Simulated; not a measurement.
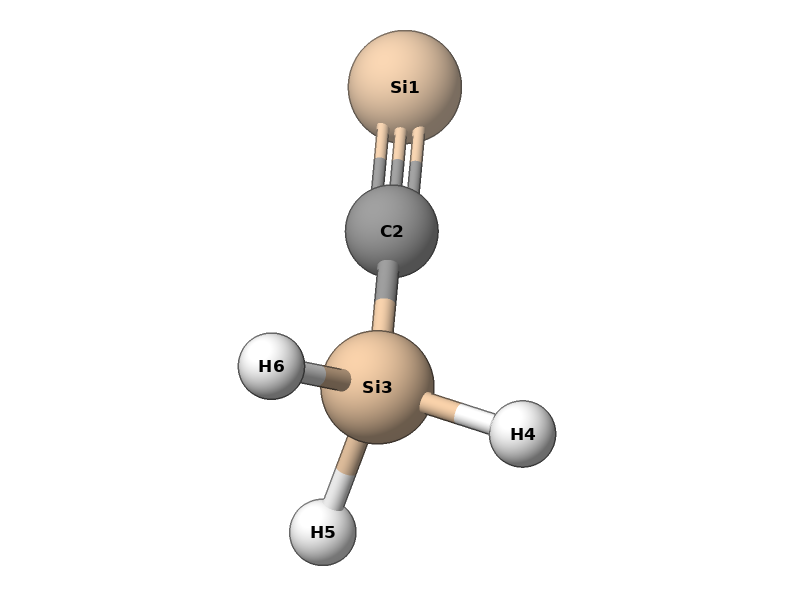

The atoms are numbered. The species has charge −1 and is a spin singlet. Computed geometry: PBE0-D4/def2-TZVPD optimisation. No frequency run is at hand to confirm it as a minimum.

Give the bond lengths.

| bond | length (Å) | order |
| --- | --- | --- |
| Si1–C2 | 1.647 | triple |
| C2–Si3 | 1.780 | single |
| Si3–H4 | 1.510 | single |
| Si3–H5 | 1.510 | single |
| Si3–H6 | 1.510 | single |

Timing: the PBE0-D4/def2-TZVPD relaxation behind this (6 atoms in its input) needed 20 s of wall time on 2 threads of Arm Neoverse V1. The host was shared, so the time is rough. The program was a development build.
